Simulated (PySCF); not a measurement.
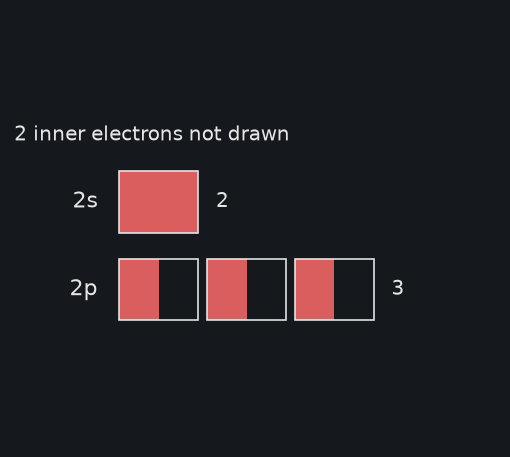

**Figure 1.** The outer shells of the nominal configuration: a box for each of the 2l + 1 orbitals, shaded by the share of the shell that is filled, with the electron count at the right.

**Run report: F²⁺, atomic calculation**

F²⁺, configuration 1s2 2s2 2p3, multiplicity 4. Computed at this level: unrestricted PBE, aug-cc-pCVQZ-DK, spin-free X2C-1e, Gaussian nucleus (PySCF).

Summary:

- outcome: converged
- total energy: −97.812914 hartree
- ⟨S²⟩: 3.751
- SCF iterations: 5
- hardware: 1 CPU thread, shared host
- CPU time: 1.3 s (integrals apart)

The input:
```python
from pyscf import gto, scf, dft, mp, cc
import basis_set_exchange as bse
mol = gto.M(atom="F 0 0 0", charge=2, spin=3, symmetry="D2h",
            basis=gto.basis.parse(bse.get_basis("aug-cc-pCVQZ-DK", elements=["F"], fmt="nwchem")),
            nucmod="G")
mf = dft.UKS(mol, xc="PBE").sfx2c1e()
mf.irrep_nelec = {'Ag': (2, 2), 'B1u': (1, 0), 'B2u': (1, 0), 'B3u': (1, 0)}
mf.kernel()
```

The script is an equivalent of what the driver set up; the driver started from orbitals of its own, so the log can be shorter than this script's would be, and it computed the properties (radii, ⟨L²⟩, response) afterwards. It held the occupations shell by shell, which the script's counts by irreducible representation don't always enforce.

Log (extracts):
```
damping factor = 0
level_shift factor = 0
DIIS = <class 'pyscf.scf.diis.CDIIS'>
diis_start_cycle = 1
diis_space = 10
diis_damp = 0
SCF conv_tol = 1e-09
SCF conv_tol_grad = None
number electrons alpha = 5  beta = 2
XC functionals = PBE
    J. P. Perdew, K. Burke, and M. Ernzerhof.,  Phys. Rev. Lett. 77, 3865 (1996)
    J. P. Perdew, K. Burke, and M. Ernzerhof.,  Phys. Rev. Lett. 78, 1396 (1997)
    J. P. Perdew, K. Burke, and M. Ernzerhof.,  Phys. Rev. Lett. 77, 3865 (1996)
    J. P. Perdew, K. Burke, and M. Ernzerhof.,  Phys. Rev. Lett. 78, 1396 (1997)
cycle= 1 E= -97.8129088459764  delta_E= -0.00469  |g|= 0.00774  |ddm|= 0.28
cycle= 2 E= -97.8129140058574  delta_E= -5.16e-06  |g|= 0.00152  |ddm|= 0.0172
cycle= 3 E= -97.812914397494  delta_E= -3.92e-07  |g|= 0.000435  |ddm|= 0.00262
cycle= 4 E= -97.8129144334004  delta_E= -3.59e-08  |g|= 9.24e-06  |ddm|= 0.000571
cycle= 5 E= -97.8129144334201  delta_E= -1.97e-11  |g|= 4.15e-07  |ddm|= 2.17e-05
converged SCF energy = -97.8129144334201  <S^2> = 3.7512439  2S+1 = 4.0006219
```

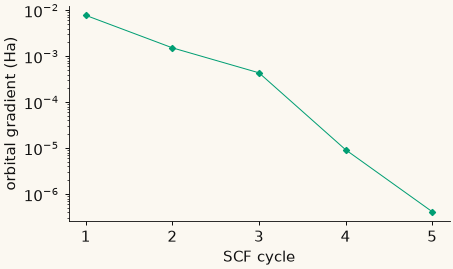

**Figure 2.** Convergence: orbital gradient against the SCF cycle. The residual falls at every step. It goes from 0.0077 to 4.2×10⁻⁷ in 5 steps.

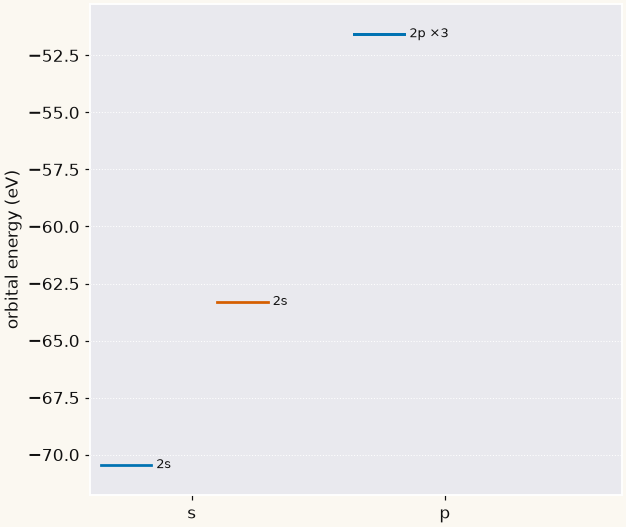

**Figure 3.** Orbital energies of the mean field, from the top down to −70.4 eV, by angular momentum, α spin at the left of each column and β at the right; ×n counts the orbitals under one label. The highest filled orbital is 2p α at −51.6 eV, the lowest empty one p β at −44.3 eV.
